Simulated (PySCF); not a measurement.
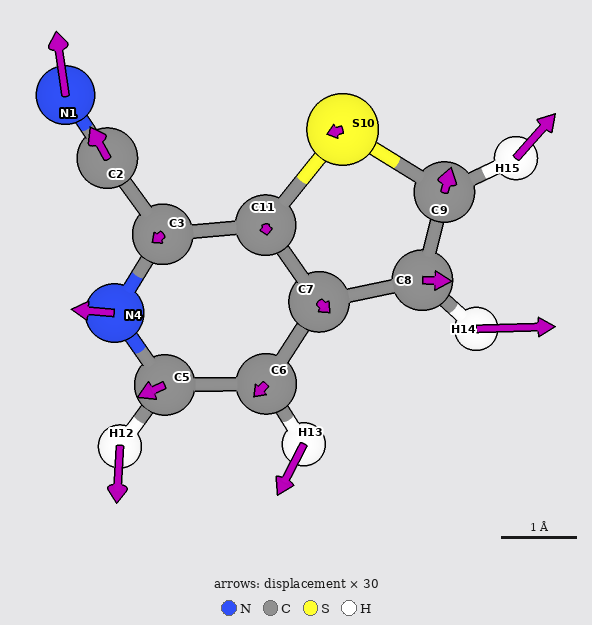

This is a relaxation of C$_{8}$H$_{4}$N$_{2}$S. The starting structure is drawn; purple arrows show the displacements, 30 times their true length. The two geometries are superimposed by the best rigid fit.

A ball-and-stick model, seen at a tilt.

The start comes from GFN2-xTB.

Method: PBE0-D3(BJ)/def2-SVP geometry optimisation, gas phase (PySCF 2.14.0, density-fitted response routines). 

> What happened in the run?

Over 4 geometry steps the energy falls by 0.052 eV. The largest move after the best rigid fit is that of H14, 0.036 Å. By element the largest moves are H 0.036 Å, N 0.035 Å, C 0.019 Å, S 0.008 Å. Among the contacts that change: C2–C3 1.421 → 1.441 Å, C8–H14 1.075 → 1.090 Å, C5–H12 1.081 → 1.095 Å, N1–C2 1.145 → 1.158 Å.

The PBE0-D3(BJ)/def2-SVP geometry optimisation behind this (15 atoms in its input) took 3.3 min on one thread (processor not recorded).
